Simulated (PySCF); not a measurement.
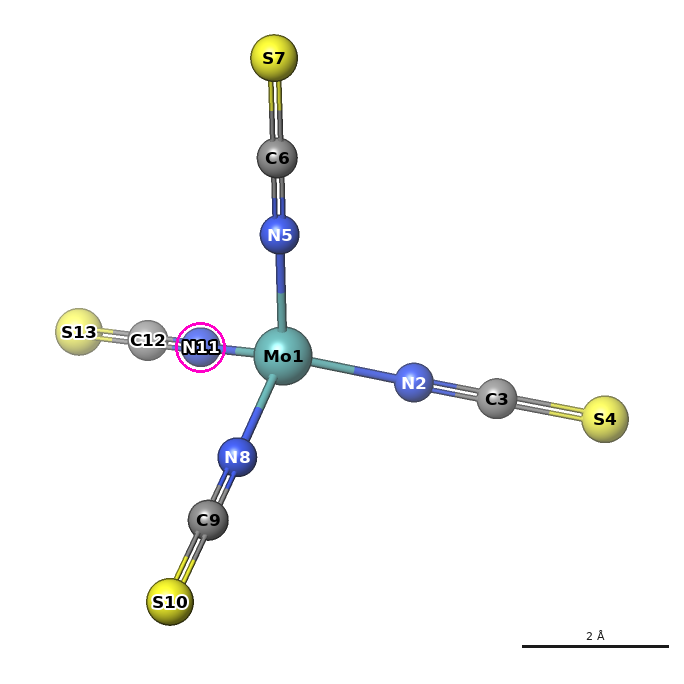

Orthographic view. Distant atoms are faded towards the background colour. Charge 0, triplet. The geometry was computed by an optimisation with PBE0-D3(BJ)/def2-SVP. No frequency run is at hand to confirm it as a minimum. Other spin states may lie lower.

Question: Which atoms are bonded to the circled atom?

Answer: The circled atom is N11; it is bonded to Mo1, C12.

Question: What is the shortest path along bonds from the circled atom to S7?

Answer: N11–Mo1–N5–C6–S7, 4 bonds; through space the two are 5.60 Å apart.

Question: Which atom is nearest the viewer?

Answer: S10, 2.9 Å in front of the mean position.

Question: Which atom is farthest from the viewer?

Answer: S13, 3.8 Å behind the mean position.

The PBE0-D3(BJ)/def2-SVP geometry optimisation behind this (13 atoms in its input) took 33 min of wall time on one thread of Intel Xeon at 2.5 GHz, with a peak memory of 1.6 GiB. The host was shared with other jobs, which can slow a run.
